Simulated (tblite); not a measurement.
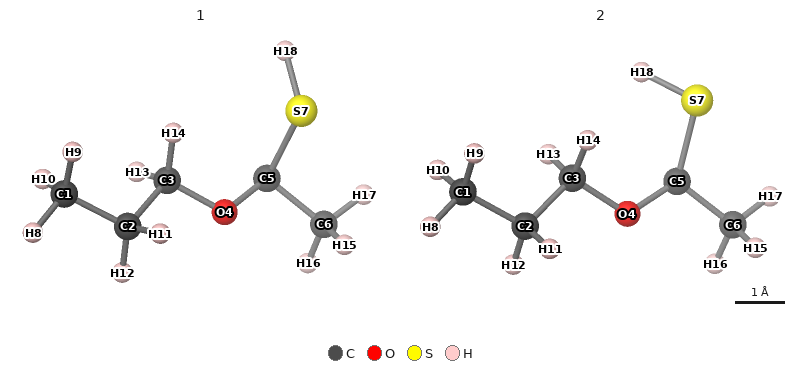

Two geometries of C5H11OS (multiplicity 2), drawn at one scale. One is the start of a relaxation, the other its converged end. The picture is a ball-and-stick view, seen at a tilt.

The calculation used GFN2-xTB geometry optimisation, gas phase (tblite 0.8.0). 

Q: Which geometry has the lower energy?

A: Structure 2 is the relaxed one. The atom that moves furthest after the best rigid fit is H18 (1.02 Å). By element the largest moves are H 1.02 Å, S 0.44 Å, C 0.25 Å, O 0.08 Å. Near-neighbour distances that change, for instance: S7–H18 1.396 → 1.343 Å, C5–S7 1.804 → 1.756 Å, C3–O4 1.368 → 1.410 Å, C1–H8 1.125 → 1.087 Å. Among the angles between lasting bonds that change: C5–S7–H18 111.5° → 97.6°, O4–C5–S7 109.4° → 121.2°, C6–C5–S7 106.3° → 116.2°. Groups turn about C5–S7 by about 40°. After 116 geometry steps the energy has fallen by 0.865 eV. Cost: 0.76 s on 1 thread of Arm Neoverse V1, on a shared host.
